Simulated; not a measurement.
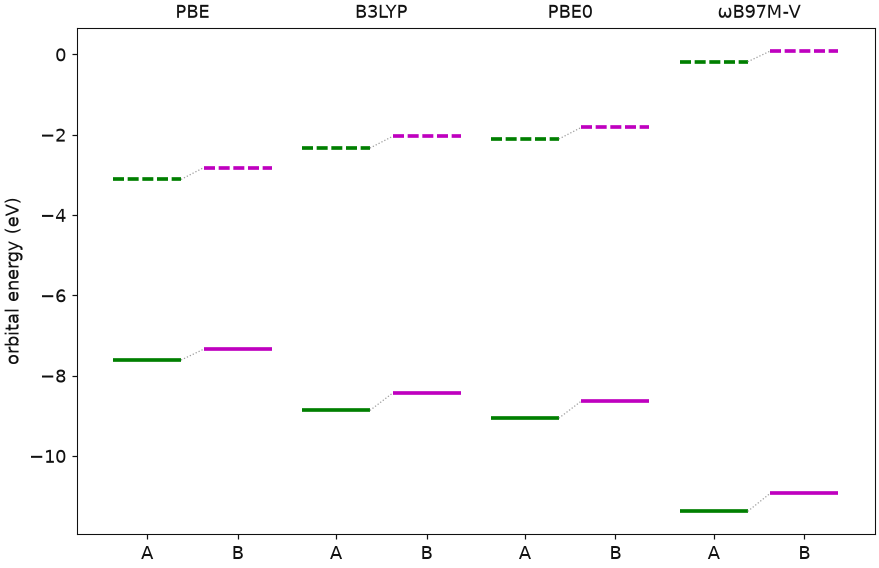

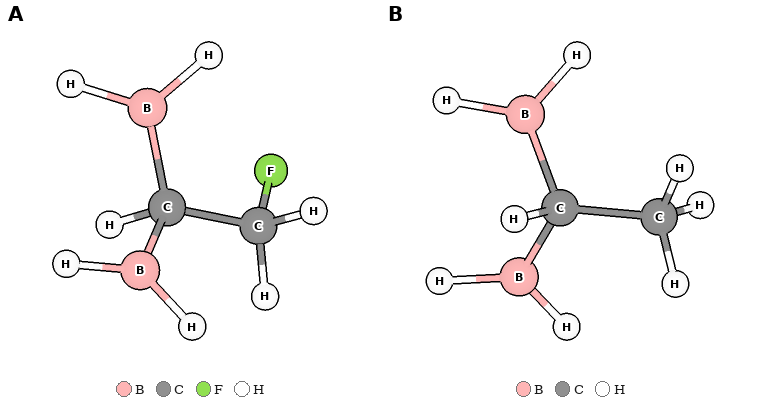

One change: A, C₂H₇B₂F (SMILES BC(B)CF), becomes B, C₂H₈B₂ (SMILES BC(B)C). F on C is replaced by H. HOMO (solid) and LUMO (dashed) computed in def2-TZVPP at PBE0-D4/def2-TZVP geometries, both minima by their frequencies, gas phase. Empty levels above zero depend strongly on the basis.

### What does the change do to HOMO and LUMO?

PBE: the HOMO rises by 0.27 eV, the LUMO rises by 0.29 eV, and the separation goes from 4.50 to 4.52 eV. B3LYP: the HOMO rises by 0.43 eV, the LUMO rises by 0.29 eV, and the separation goes from 6.53 to 6.39 eV. PBE0: the HOMO rises by 0.43 eV, the LUMO rises by 0.29 eV, and the separation goes from 6.95 to 6.81 eV. ωB97M-V: the HOMO rises by 0.45 eV, the LUMO rises by 0.27 eV, and the separation goes from 11.20 to 11.01 eV.

### Do the functionals agree on the effect?

They agree on the direction for both levels; the HOMO shift lies between 0.27 and 0.45 eV and the LUMO shift between 0.27 and 0.29 eV, while the separations themselves differ by up to 6.7 eV between functionals.

Caveats: one conformer of each flexible molecule.
